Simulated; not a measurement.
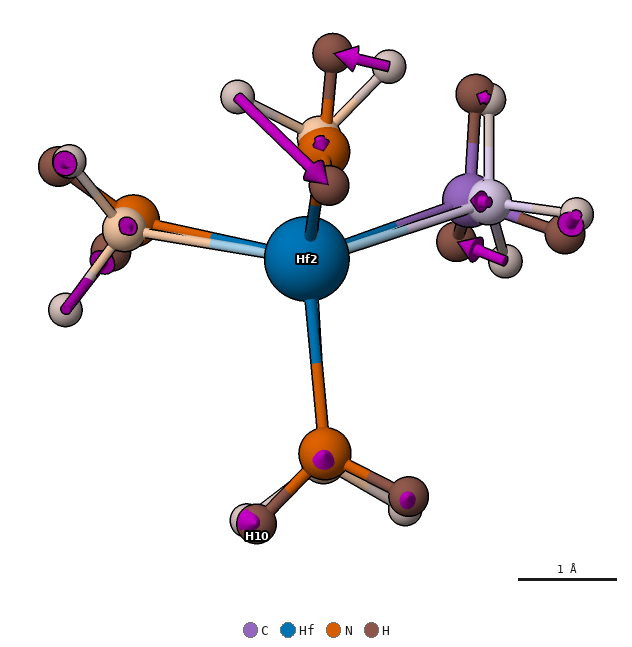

This is a relaxation of CH9HfN3. The starting structure is drawn faded, the final one solid; purple arrows show the displacements, at their true length. The two geometries are superimposed by the best rigid fit.

Style: ball-and-stick. Shown at a tilt.

The start comes from GFN2-xTB.

Computed with an electronic-structure code, RKS PBE0-D4/def2-TZVP.

The input:
```yaml
crystal:
  periodic: [false, false, false]
  atoms:
    - {symbol: C, position_ang: [-1.647410, 1.180350, 0.272960]}
    - {symbol: Hf, position_ang: [0.178930, -0.127230, 0.030160]}
    - {symbol: N, position_ang: [1.593920, 0.736300, 1.255270]}
    - {symbol: N, position_ang: [-0.566700, -2.028180, 0.306820]}
    - {symbol: N, position_ang: [1.149250, -0.279920, -1.787390]}
    - {symbol: H, position_ang: [-2.082940, 1.002000, 1.267670]}
    - {symbol: H, position_ang: [-1.445920, 2.258150, 0.215190]}
    - {symbol: H, position_ang: [-2.447040, 0.978440, -0.452100]}
    - {symbol: H, position_ang: [1.331920, 1.496370, 1.884280]}
    - {symbol: H, position_ang: [2.526190, 0.972980, 0.914990]}
    - {symbol: H, position_ang: [-0.249900, -2.822090, -0.250690]}
    - {symbol: H, position_ang: [-1.576050, -2.148900, 0.405170]}
    - {symbol: H, position_ang: [1.094040, -1.183510, -2.262410]}
    - {symbol: H, position_ang: [2.141690, -0.034760, -1.799920]}
basis:
  gaussian: {orbitals: def2-TZVP}
hamiltonian: {xc: pbe0, dispersion: d4}
relax: {f_tol: 0.005, max_steps: 150}
```

Launched with:
```bash
dft run in.yaml --threads 4 --pin off --events-out ev --progress --plain --max-ram 11315MiB
```

**Atoms of which element are displaced furthest, and by how much?**

Hydrogen: up to 1.45 Å, against 0.29 Å for nitrogen.

**What did the optimiser do to the structure, and how much energy did it gain?**

The atom that moves furthest after the best rigid fit is H11 (1.45 Å). By element the largest moves are H 1.45 Å, N 0.29 Å, C 0.26 Å, Hf 0.05 Å. Near-neighbour distances that change, for instance: Hf2–N5 2.066 → 2.040 Å, Hf2–N3 2.061 → 2.040 Å, C1–Hf2 2.259 → 2.245 Å, N3–H10 1.020 → 1.010 Å. Bond angles that change, for instance: N3–Hf2–N4 123.7° → 110.7°, C1–Hf2–N5 121.1° → 108.2°, Hf2–N5–H13 116.7° → 127.4°. The energy falls by 0.587 eV in 17 accepted moves (19 points after the start). The largest force component goes from 0.5 to 0.0029 eV/Å. The line search rejected the trial steps at points 6, 18 of the run, counted from 0. The forces were under the threshold at step 15 (counted from 0), but the run went on from there. Cost: 70 s on 4 threads of Arm Neoverse V2, with other jobs on the host.
